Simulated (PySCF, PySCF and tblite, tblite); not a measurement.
# C5H7FSe: telling isomers apart by computed NMR, part 3 of 4

PySCF and tblite. Atoms count from 0.

## 11. Couplings, isomer B, conformer 1: B3LYP/6-31G*+pcJ-1

Job settings and geometry (Å):

```
{"job": {"xc": "B3LYP", "basis": {"default": "6-31G*", "H": "pcJ-1", "F": "pcJ-1"}, "nuclei": ["H", "F", "P", "Si", "B"], "kind": "j"}, "charge": 0, "multiplicity": 1}
C     -2.544073    -0.525718    -0.311256
C     -1.440729     0.135898     0.000501
C     -0.128745    -0.129706    -0.611381
Se     0.643492     1.353191    -1.765976
C      2.102999     0.574799    -0.678225
C      1.110008    -0.064586     0.280542
F      1.507355    -1.299706     0.735384
H     -2.541411    -1.320254    -1.039155
H     -3.488208    -0.303534     0.154539
H     -1.463806     0.935639     0.729872
H     -0.128276    -1.036883    -1.219012
H      2.789608     1.299607    -0.247878
H      2.644861    -0.170310    -1.259550
H      0.936247     0.551090     1.170020
```

The log of the run:

```text
coarse grid: 55840 points
cycle   1  E = -2695.7814546062  dE = -5.716e-02  |g| = 5.652e-01  |ddm| = 3.456e+00
cycle   2  E = -2695.7403728915  dE =  4.108e-02  |g| = 7.860e-01  |ddm| = 9.035e-01
cycle   3  E = -2695.8390854847  dE = -9.871e-02  |g| = 9.490e-02  |ddm| = 5.354e-01
cycle   4  E = -2695.8407790812  dE = -1.694e-03  |g| = 3.603e-02  |ddm| = 1.255e-01
cycle   5  E = -2695.8410487473  dE = -2.697e-04  |g| = 1.432e-02  |ddm| = 4.307e-02
cycle   6  E = -2695.8411001989  dE = -5.145e-05  |g| = 5.125e-03  |ddm| = 1.830e-02
cycle   7  E = -2695.8411059826  dE = -5.784e-06  |g| = 6.090e-04  |ddm| = 4.372e-03
final grid: 118328 points
cycle   8  E = -2695.8411294493  dE = -8.384e-09  |g| = 7.000e-04  |ddm| = 2.212e-03
cycle   9  E = -2695.8411293192  dE =  1.301e-07  |g| = 1.005e-03  |ddm| = 1.814e-03
cycle  10  E = -2695.8411295779  dE = -2.586e-07  |g| = 1.278e-04  |ddm| = 1.050e-03
cycle  11  E = -2695.8411295812  dE = -3.351e-09  |g| = 2.914e-05  |ddm| = 1.161e-04
cycle  12  E = -2695.8411295814  dE = -1.883e-10  |g| = 6.188e-06  |ddm| = 2.781e-05
converged SCF energy = -2695.8411295814

Indirect spin-spin couplings (Hz)
  i      j    bonds     total        FC       PSO       DSO        SD
  6 F    9 H    4      0.377     0.128     0.969    -0.521    -0.199
  6 F   10 H    3     20.028    18.000     1.508     0.767    -0.247
  6 F   11 H    3      2.957     1.685     1.959    -0.811     0.124
  6 F   12 H    3     20.211    18.374     1.504     0.608    -0.275
  6 F   13 H    2     59.259    56.900     6.509    -0.537    -3.614
  7 H    8 H    2     -0.231     0.405     2.819    -3.456         -
  7 H    9 H    3     16.274    17.693     1.650    -3.069         -
  7 H   10 H    4      0.250    -0.621    -1.277     2.148         -
  7 H   11 H    6     -0.355     0.155     0.699    -1.209         -
  7 H   12 H    6     -0.210     0.011     0.340    -0.561         -
  7 H   13 H    5     -0.234     0.043     0.684    -0.961         -
  8 H    9 H    3     11.214    11.536     0.127    -0.449         -
  8 H   10 H    4     -0.749    -0.333     0.928    -1.343         -
  8 H   12 H    6     -0.455    -0.020     0.693    -1.129         -
  9 H   10 H    3     10.390    11.052     1.693    -2.355         -
  9 H   11 H    5     -0.320    -0.115     0.370    -0.575         -
  9 H   12 H    5     -0.311     0.272     0.937    -1.520         -
  9 H   13 H    4      0.646    -0.370    -1.357     2.373         -
 10 H   11 H    4     -1.739    -0.990     1.280    -2.029         -
 10 H   13 H    3      7.742     8.241     1.653    -2.153         -
 11 H   12 H    2     -9.443    -9.751     1.898    -1.590         -
 11 H   13 H    3      9.105     8.504    -0.190     0.791         -
 12 H   13 H    3      8.561     9.097     1.671    -2.207         -
```

Run time: 55 s. Hardware: 1 thread of Intel Xeon Platinum 8488C, shared host; peak memory 0.9 GiB.

Key values: HOMO -6.07 eV, LUMO -1.08 eV; dipole 0.61 D.

## 12. Couplings, isomer B, conformer 2: B3LYP/6-31G*+pcJ-1

Job settings and geometry (Å):

```
{"job": {"xc": "B3LYP", "basis": {"default": "6-31G*", "H": "pcJ-1", "F": "pcJ-1"}, "nuclei": ["H", "F", "P", "Si", "B"], "kind": "j"}, "charge": 0, "multiplicity": 1}
C      2.351373     0.512761     0.439851
C      1.495519    -0.403395     0.033060
C      0.050692    -0.425762     0.368995
Se    -0.779845     1.181125     1.229533
C     -2.041125     0.471244    -0.116156
C     -0.939368    -0.328301    -0.795125
F     -1.355743    -1.552840    -1.261444
H      2.028504     1.333217     1.064830
H      3.393627     0.483031     0.175481
H      1.807144    -1.228607    -0.596691
H     -0.198123    -1.295436     0.987001
H     -2.531897     1.227061    -0.724196
H     -2.775829    -0.175222     0.362399
H     -0.505607     0.200650    -1.650746
```

The log of the run:

```text
coarse grid: 55840 points
cycle   1  E = -2695.7768206691  dE = -3.446e-02  |g| = 5.683e-01  |ddm| = 3.458e+00
cycle   2  E = -2695.7376994673  dE =  3.912e-02  |g| = 7.805e-01  |ddm| = 8.800e-01
cycle   3  E = -2695.8356070460  dE = -9.791e-02  |g| = 9.652e-02  |ddm| = 4.986e-01
cycle   4  E = -2695.8371703988  dE = -1.563e-03  |g| = 3.813e-02  |ddm| = 1.092e-01
cycle   5  E = -2695.8374791863  dE = -3.088e-04  |g| = 1.504e-02  |ddm| = 4.957e-02
cycle   6  E = -2695.8375406478  dE = -6.146e-05  |g| = 5.027e-03  |ddm| = 2.070e-02
cycle   7  E = -2695.8375462751  dE = -5.627e-06  |g| = 7.745e-04  |ddm| = 4.480e-03
final grid: 118328 points
cycle   8  E = -2695.8375086554  dE =  9.178e-08  |g| = 1.119e-03  |ddm| = 3.121e-03
cycle   9  E = -2695.8375082063  dE =  4.491e-07  |g| = 1.742e-03  |ddm| = 2.902e-03
cycle  10  E = -2695.8375089925  dE = -7.862e-07  |g| = 1.193e-04  |ddm| = 1.715e-03
cycle  11  E = -2695.8375089959  dE = -3.415e-09  |g| = 2.704e-05  |ddm| = 1.377e-04
cycle  12  E = -2695.8375089961  dE = -1.546e-10  |g| = 5.381e-06  |ddm| = 2.375e-05
converged SCF energy = -2695.8375089961

Indirect spin-spin couplings (Hz)
  i      j    bonds     total        FC       PSO       DSO        SD
  6 F    8 H    5      0.767     0.829     0.735    -0.825     0.027
  6 F   10 H    3     21.299    19.235     1.592     0.796    -0.323
  6 F   11 H    3      2.828     1.652     1.874    -0.817     0.120
  6 F   12 H    3     20.422    18.682     1.413     0.611    -0.284
  6 F   13 H    2     61.561    59.172     6.557    -0.551    -3.617
  7 H    8 H    2      0.043     0.433     2.747    -3.137         -
  7 H    9 H    3     15.660    16.995     1.616    -2.951         -
  7 H   10 H    4     -3.157    -2.965     0.561    -0.753         -
  7 H   11 H    6     -0.724     0.019     0.380    -1.124         -
  7 H   12 H    6     -0.976     0.025     0.640    -1.641         -
  8 H    9 H    3     11.103    11.501     0.166    -0.563         -
  8 H   10 H    4     -3.184    -2.785     0.975    -1.373         -
  8 H   11 H    6     -0.393     0.079     0.616    -1.087         -
  8 H   12 H    6     -0.527     0.070     0.759    -1.356         -
  9 H   10 H    3      3.755     3.420     0.362    -0.028         -
  9 H   11 H    5     -0.226     0.166     0.842    -1.235         -
  9 H   12 H    5     -0.358    -0.024     0.844    -1.179         -
 10 H   11 H    4     -1.946    -1.194     1.301    -2.052         -
 10 H   13 H    3      8.424     8.900     1.678    -2.154         -
 11 H   12 H    2     -9.239    -9.546     1.891    -1.584         -
 11 H   13 H    3      9.245     8.646    -0.193     0.792         -
 12 H   13 H    3      8.337     8.875     1.667    -2.204         -
```

Wall time 56 s (1 thread of Intel Xeon Platinum 8488C, shared host); peak memory 0.89 GiB.

Key values: HOMO -6.08 eV, LUMO -0.69 eV; dipole 0.58 D.

## 13. The ensemble, isomer B: properties at PBE0/pcSseg-1

Job settings and geometry (Å):

```
{"job": {"study": "conf", "smiles": "C=C[C@H]1[Se]C[C@@H]1F", "search": {"seed": 4119, "n_embed": 60, "ff_keep": 14, "window": 2.5, "nmax": 6, "temps": [250, 298.15, 350], "t_ref": 298.15, "order": 0.002}, "level": {"nmr": {"xc": "PBE0", "basis": "pcSseg-1"}, "j": {"xc": "B3LYP", "basis": {"default": "6-31G*", "H": "pcJ-1", "F": "pcJ-1"}, "nuclei": ["H", "F", "P", "Si", "B"]}}, "kind": "conf"}, "charge": 0, "multiplicity": 1}
C     -2.544073    -0.525718    -0.311256
C     -1.440729     0.135898     0.000501
C     -0.128745    -0.129706    -0.611381
Se     0.643492     1.353191    -1.765976
C      2.102999     0.574799    -0.678225
C      1.110008    -0.064586     0.280542
F      1.507355    -1.299706     0.735384
H     -2.541411    -1.320254    -1.039155
H     -3.488208    -0.303534     0.154539
H     -1.463806     0.935639     0.729872
H     -0.128276    -1.036883    -1.219012
H      2.789608     1.299607    -0.247878
H      2.644861    -0.170310    -1.259550
H      0.936247     0.551090     1.170020
```

The log of the run:

```text
conformer  sym    E(xTB)   E(DFT)   G(298.15 K)  weight  dipole/D
    1     C1      0.000    0.000    0.000   0.8583    0.572
    2     C1      0.731    1.270    1.067   0.1417    0.576

mean shielding (ppm) by class
class atoms           250 K   298.15 K      350 K
  0 C  0             61.542     61.523     61.504
  1 C  1             39.146     39.262     39.373
  2 C  2            124.911    124.835    124.763
  3 Se 3           1621.509   1626.095    1630.43
  4 C  4            154.614    154.666    154.716
  5 C  5             94.527     94.497     94.468
  6 F  6            315.322    315.473    315.616
  7 H  7             26.122     26.134     26.144
  8 H  8             26.296     26.289     26.281
  9 H  9             25.349     25.335     25.321
 10 H  10            26.879     26.872     26.866
 11 H  11            28.659     28.663     28.666
 12 H  12            28.197     28.195     28.194
 13 H  13            26.548     26.554      26.56
```

The search (ETKDG, UFF, GFN2-xTB) embedded 60 structures, kept 3 distinct ones after the force field and 2 after xTB; 2 were carried on (window 2.5 kcal/mol at the search's own energies). Energies: PBE0/pcSseg-1 with D3(BJ).

Conformer by conformer (298 K):

```csv
no.,group,mirror pair,ΔE xTB,ΔE DFT,ΔG,weight (%),μ (D),C0–C1–C2–Se3 (°),"A, B, C (GHz)"
1,C1,no,0.00,0.00,0.00,85.8,0.57,114,"2.02, 1.56, 0.93"
2,C1,no,0.73,1.27,1.07,14.2,0.58,11,"2.02, 1.75, 0.99"
```

Energies in kcal/mol. ΔG holds xTB vibrations and rotation, symmetry numbers and mirror pairs.

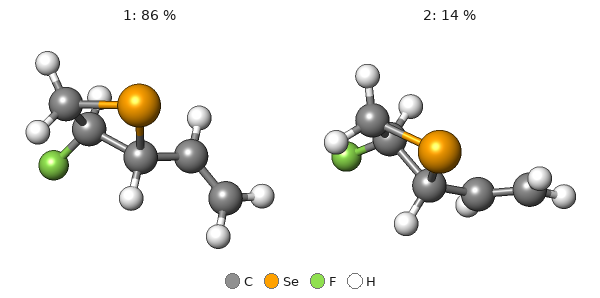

The conformers with their weights.

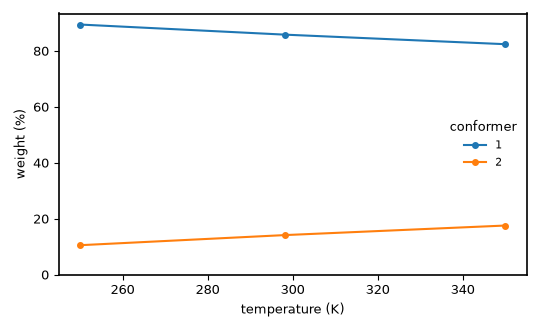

Weights against temperature.

Other ways of weighting, at the same temperature:

```csv
scheme,1,2,mean μ (D)
DFT free energy,86,14,0.57
"DFT energy, symmetry counted",90,10,0.57
DFT energy alone,90,10,0.57
"xTB energy, symmetry counted",77,23,0.57
xTB free energy,71,29,0.57
lowest conformer only,100,0,0.57
equal weights,50,50,0.57
conformers found from three starts alone,100,0,0.57
```

Shifts against references run at the same level (¹³C TMS 186.9, ¹⁹F CFCl3 170.9, ⁷⁷Se Me2Se 1758, ¹H TMS 31.72 ppm of shielding), by class of atoms, at 298 K:

```csv
atoms,environment,no. 1,no. 2,average
C1,alkene CH,148.1,144.9,147.7
C0,terminal =CH2 carbon,125.3,125.9,125.4
C5,sp3 CH bonded to F,92.3,93.2,92.4
C2,allylic sp3 CH bonded to Se,61.8,63.9,62.1
C4,sp3 CH2 bonded to Se,32.5,31.0,32.3
H9,hydrogen on an alkene CH,6.33,6.72,6.38
H7,hydrogen on a terminal =CH2 carbon,5.63,5.31,5.58
H8,hydrogen on a terminal =CH2 carbon,5.40,5.61,5.43
H13,hydrogen on an sp3 CH bonded to F,5.19,5.01,5.16
H10,hydrogen on an allylic sp3 CH bonded to Se,4.82,5.01,4.84
H12,hydrogen on an sp3 CH2 bonded to Se,3.52,3.55,3.52
H11,hydrogen on an sp3 CH2 bonded to Se,3.07,2.96,3.05
Se3,"selenium bonded to 2 C, in a 4-membered ring",150,23,132
F6,fluorine on an sp3 carbon,-143.9,-148.1,-144.5
```

Couplings (Hz, B3LYP/6-31G*+pcJ-1; one pair named for each class), from conformers that hold 100 % of the weight:

```csv
pair,bonds,no. 1,no. 2,average
F6–H13,2,59.3,61.6,59.6
H11–H12,2,-9.4,-9.2,-9.4
F6–H12,3,20.2,20.4,20.2
F6–H10,3,20.0,21.3,20.2
H7–H9,3,16.3,15.7,16.2
H8–H9,3,11.2,11.1,11.2
H9–H10,3,10.4,3.8,9.4
H11–H13,3,9.1,9.2,9.1
H12–H13,3,8.6,8.3,8.5
H10–H13,3,7.7,8.4,7.8
H10–H11,4,-1.7,-1.9,-1.8
H8–H10,4,-0.8,-3.2,-1.1
H9–H13,4,0.7,0.0,0.6
```

Effective distances for nuclear Overhauser effects, ⟨r⁻⁶⟩^(−1/6) over all pairs of two classes (Å): H11···H12 1.79; H7···H8 1.83; H8···H9 2.44; H11···H13 2.45; H7···H10 2.49; H9···H13 2.51; H10···H12 2.90; H9···H10 2.95.

## 14. Shieldings, isomer A, conformer 1: WP04/6-31G*

Job settings and geometry (Å):

```
{"job": {"xc": "WP04", "basis": "6-31G*", "grid": 3, "kind": "nmr", "pop": false}, "charge": 0, "multiplicity": 1}
C     -2.444532     0.019822     0.480476
C     -1.123805    -0.005685     0.552590
C     -0.248640    -0.179988    -0.622125
Se     0.805856    -1.912709    -0.514370
C      1.990257    -0.426664     0.043395
C      1.067362     0.606345    -0.584316
F      0.990937     1.775809     0.133877
H     -2.962785    -0.081150    -0.459190
H     -3.056141     0.147253     1.356305
H     -0.620613     0.100286     1.503816
H     -0.800202    -0.106332    -1.559855
H      2.010397    -0.352616     1.129975
H      3.000880    -0.472211    -0.355182
H      1.390351     0.887368    -1.592725
```

The log of the run:

```text
coarse grid: 55840 points
cycle   1  E = -2714.4570435616  dE = -1.237e-01  |g| = 8.650e-01  |ddm| = 3.771e+00
cycle   2  E = -2714.3265382783  dE =  1.305e-01  |g| = 1.235e+00  |ddm| = 1.817e+00
cycle   3  E = -2714.5905233861  dE = -2.640e-01  |g| = 1.737e-01  |ddm| = 1.198e+00
cycle   4  E = -2714.5965299023  dE = -6.007e-03  |g| = 2.823e-02  |ddm| = 2.171e-01
cycle   5  E = -2714.5966168479  dE = -8.695e-05  |g| = 1.286e-02  |ddm| = 3.511e-02
cycle   6  E = -2714.5966494713  dE = -3.262e-05  |g| = 6.963e-03  |ddm| = 1.869e-02
cycle   7  E = -2714.5966622032  dE = -1.273e-05  |g| = 8.555e-04  |ddm| = 6.386e-03
cycle   8  E = -2714.5966623634  dE = -1.602e-07  |g| = 3.557e-04  |ddm| = 1.315e-03
final grid: 173936 points
cycle   9  E = -2714.5966674272  dE = -1.030e-07  |g| = 6.333e-04  |ddm| = 2.989e-03
cycle  10  E = -2714.5966671853  dE =  2.419e-07  |g| = 1.140e-03  |ddm| = 1.849e-03
cycle  11  E = -2714.5966675351  dE = -3.499e-07  |g| = 1.009e-04  |ddm| = 1.206e-03
cycle  12  E = -2714.5966675378  dE = -2.614e-09  |g| = 1.600e-05  |ddm| = 1.042e-04
cycle  13  E = -2714.5966675378  dE = -6.185e-11  |g| = 6.766e-06  |ddm| = 2.002e-05
converged SCF energy = -2714.5966675378

GIAO shielding tensors (ppm)
atom      isotropic    diamagn.    paramagn.     s11        s22        s33       span
  0 C       78.101     257.866    -179.765    -17.296     90.146    161.452    178.748
  1 C       59.253     254.440    -195.187    -48.402     65.704    160.458    208.861
  2 C      126.173     250.487    -124.314    109.671    120.697    148.150     38.479
  3 Se    1526.432    3003.076   -1476.644    657.365   1679.068   2242.862   1585.497
  4 C      150.659     252.768    -102.110    130.856    142.117    179.003     48.147
  5 C      101.339     241.298    -139.959     71.547     88.091    144.379     72.832
  6 F      338.131     475.357    -137.226    236.978    365.195    412.220    175.242
  7 H       27.747      31.877      -4.130     24.465     26.596     32.181      7.717
  8 H       27.755      29.850      -2.095     25.090     26.566     31.608      6.518
  9 H       26.183      32.252      -6.069     23.006     24.990     30.553      7.547
 10 H       28.368      31.663      -3.296     24.558     27.337     33.209      8.651
 11 H       29.008      30.886      -1.878     25.475     27.217     34.331      8.856
 12 H       29.648      28.476       1.173     25.825     26.897     36.224     10.398
 13 H       27.218      28.649      -1.430     23.912     28.085     29.659      5.747
```

Wall time 24 s (1 thread of Intel Xeon Platinum 8488C, shared host).

This run: HOMO -7.30 eV, LUMO -2.82 eV; dipole 0.44 D.

## 15. Single-point energy, isomer A, conformer 1: M06-2X/def2-SVP

Changed since step 14:

```diff
@@ -1,2 +1,2 @@
-{"job": {"xc": "WP04", "basis": "6-31G*", "grid": 3, "kind": "nmr", "pop": false}, "charge": 0, "multiplicity": 1}
+{"job": {"xc": "M06-2X", "basis": "def2-SVP", "kind": "sp"}, "charge": 0, "multiplicity": 1}
 C     -2.444532     0.019822     0.480476
```

The log of the run:

```text
coarse grid: 55840 points
cycle   1  E = -2695.4131393538  dE =  2.136e-01  |g| = 5.314e-01  |ddm| = 4.065e+00
cycle   2  E = -2695.4059685971  dE =  7.171e-03  |g| = 6.174e-01  |ddm| = 1.470e+00
cycle   3  E = -2695.4754305661  dE = -6.946e-02  |g| = 5.228e-02  |ddm| = 8.266e-01
cycle   4  E = -2695.4759416050  dE = -5.110e-04  |g| = 3.262e-02  |ddm| = 9.890e-02
cycle   5  E = -2695.4762070164  dE = -2.654e-04  |g| = 8.206e-03  |ddm| = 4.338e-02
cycle   6  E = -2695.4762239997  dE = -1.698e-05  |g| = 2.317e-03  |ddm| = 1.242e-02
cycle   7  E = -2695.4762253479  dE = -1.348e-06  |g| = 4.382e-04  |ddm| = 2.945e-03
final grid: 118328 points
cycle   8  E = -2695.4749597990  dE = -3.837e-06  |g| = 9.617e-04  |ddm| = 1.281e-02
cycle   9  E = -2695.4749598770  dE = -7.799e-08  |g| = 8.902e-04  |ddm| = 2.525e-03
cycle  10  E = -2695.4749600317  dE = -1.547e-07  |g| = 1.728e-04  |ddm| = 1.167e-03
cycle  11  E = -2695.4749600379  dE = -6.133e-09  |g| = 7.148e-05  |ddm| = 3.105e-04
cycle  12  E = -2695.4749600390  dE = -1.130e-09  |g| = 1.910e-05  |ddm| = 1.110e-04
cycle  13  E = -2695.4749600391  dE = -1.037e-10  |g| = 6.512e-06  |ddm| = 2.740e-05
converged SCF energy = -2695.4749600391
```

Wall time 17 s (1 thread of Intel Xeon Platinum 8488C, shared host).

In short: HOMO -7.46 eV, LUMO -0.02 eV; dipole 0.48 D.

## 16. Shieldings, isomer A, conformer 2: WP04/6-31G*

Job settings and geometry (Å):

```
{"job": {"xc": "WP04", "basis": "6-31G*", "grid": 3, "kind": "nmr", "pop": false}, "charge": 0, "multiplicity": 1}
C      1.572303    -0.102968     1.213409
C      1.502746    -0.220456    -0.103480
C      0.279499    -0.356361    -0.922296
Se    -0.347710     1.470369    -1.571711
C     -1.491073     0.907071    -0.059014
C     -1.083147    -0.544346    -0.248298
F     -1.081364    -1.287550     0.906857
H      0.709571    -0.136196     1.854405
H      2.523749     0.000569     1.706355
H      2.410438    -0.188080    -0.694447
H      0.448701    -1.024193    -1.768781
H     -1.105219     1.330217     0.867004
H     -2.549181     1.129003    -0.175231
H     -1.768557    -1.060368    -0.931530
```

The log of the run:

```text
coarse grid: 55840 points
cycle   1  E = -2714.4540409451  dE = -1.166e-01  |g| = 8.602e-01  |ddm| = 3.768e+00
cycle   2  E = -2714.3197649061  dE =  1.343e-01  |g| = 1.231e+00  |ddm| = 1.776e+00
cycle   3  E = -2714.5855397116  dE = -2.658e-01  |g| = 1.775e-01  |ddm| = 1.181e+00
cycle   4  E = -2714.5920145139  dE = -6.475e-03  |g| = 3.905e-02  |ddm| = 2.380e-01
cycle   5  E = -2714.5921423368  dE = -1.278e-04  |g| = 2.783e-02  |ddm| = 5.635e-02
cycle   6  E = -2714.5923368743  dE = -1.945e-04  |g| = 5.980e-03  |ddm| = 2.765e-02
cycle   7  E = -2714.5923461307  dE = -9.256e-06  |g| = 1.181e-03  |ddm| = 7.003e-03
final grid: 173936 points
cycle   8  E = -2714.5923271801  dE =  6.801e-07  |g| = 2.119e-03  |ddm| = 5.064e-03
cycle   9  E = -2714.5923237835  dE =  3.397e-06  |g| = 4.054e-03  |ddm| = 7.123e-03
cycle  10  E = -2714.5923284409  dE = -4.657e-06  |g| = 3.227e-04  |ddm| = 4.682e-03
cycle  11  E = -2714.5923284664  dE = -2.548e-08  |g| = 5.480e-05  |ddm| = 3.380e-04
cycle  12  E = -2714.5923284672  dE = -8.467e-10  |g| = 1.358e-05  |ddm| = 7.876e-05
converged SCF energy = -2714.5923284672

GIAO shielding tensors (ppm)
atom      isotropic    diamagn.    paramagn.     s11        s22        s33       span
  0 C       79.292     259.508    -180.216     -9.812     79.192    168.496    178.308
  1 C       60.190     251.397    -191.207    -43.485     67.786    156.269    199.754
  2 C      129.302     250.654    -121.352    106.912    123.811    157.182     50.270
  3 Se    1471.116    3003.126   -1532.009    565.562   1716.661   2131.126   1565.564
  4 C      149.525     253.459    -103.934    128.391    142.512    177.672     49.281
  5 C      102.763     240.912    -138.149     71.125     88.351    148.815     77.691
  6 F      340.778     476.541    -135.763    245.412    378.834    398.087    152.675
  7 H       27.060      34.368      -7.309     24.145     25.422     31.612      7.467
  8 H       27.775      29.384      -1.609     26.123     26.639     30.561      4.438
  9 H       26.671      28.892      -2.222     24.338     26.460     29.213      4.875
 10 H       28.502      29.638      -1.136     24.721     26.864     33.920      9.199
 11 H       28.781      32.241      -3.459     25.724     26.888     33.732      8.008
 12 H       29.525      29.190       0.336     25.587     26.884     36.105     10.518
 13 H       27.050      28.629      -1.578     23.236     28.446     29.469      6.233
```

Run time: 28 s. Hardware: 1 thread of Intel Xeon Platinum 8488C, shared host.

This run: HOMO -7.24 eV, LUMO -2.85 eV; dipole 0.30 D.

## 17. Single-point energy, isomer A, conformer 2: M06-2X/def2-SVP

Changed since step 16:

```diff
@@ -1,2 +1,2 @@
-{"job": {"xc": "WP04", "basis": "6-31G*", "grid": 3, "kind": "nmr", "pop": false}, "charge": 0, "multiplicity": 1}
+{"job": {"xc": "M06-2X", "basis": "def2-SVP", "kind": "sp"}, "charge": 0, "multiplicity": 1}
 C      1.572303    -0.102968     1.213409
```

The log of the run:

```text
coarse grid: 55840 points
cycle   1  E = -2695.4119126188  dE =  2.222e-01  |g| = 5.250e-01  |ddm| = 4.095e+00
cycle   2  E = -2695.4062893476  dE =  5.623e-03  |g| = 6.051e-01  |ddm| = 1.290e+00
cycle   3  E = -2695.4732379215  dE = -6.695e-02  |g| = 5.227e-02  |ddm| = 7.058e-01
cycle   4  E = -2695.4737763672  dE = -5.384e-04  |g| = 2.989e-02  |ddm| = 9.003e-02
cycle   5  E = -2695.4739985178  dE = -2.222e-04  |g| = 8.073e-03  |ddm| = 4.037e-02
cycle   6  E = -2695.4740151086  dE = -1.659e-05  |g| = 2.439e-03  |ddm| = 1.147e-02
cycle   7  E = -2695.4740166036  dE = -1.495e-06  |g| = 4.744e-04  |ddm| = 3.051e-03
final grid: 118328 points
cycle   8  E = -2695.4728924813  dE = -4.446e-06  |g| = 1.183e-03  |ddm| = 1.403e-02
cycle   9  E = -2695.4728925334  dE = -5.208e-08  |g| = 1.211e-03  |ddm| = 2.649e-03
cycle  10  E = -2695.4728928121  dE = -2.787e-07  |g| = 1.624e-04  |ddm| = 1.354e-03
cycle  11  E = -2695.4728928173  dE = -5.266e-09  |g| = 8.227e-05  |ddm| = 2.908e-04
cycle  12  E = -2695.4728928190  dE = -1.608e-09  |g| = 2.032e-05  |ddm| = 1.201e-04
cycle  13  E = -2695.4728928191  dE = -1.010e-10  |g| = 5.876e-06  |ddm| = 3.066e-05
converged SCF energy = -2695.4728928191
```

Run time: 20 s. Hardware: 1 thread of Intel Xeon Platinum 8488C, shared host.

Key values: HOMO -7.42 eV, LUMO -0.07 eV; dipole 0.33 D.

(Part 3 of 4 ends here.)
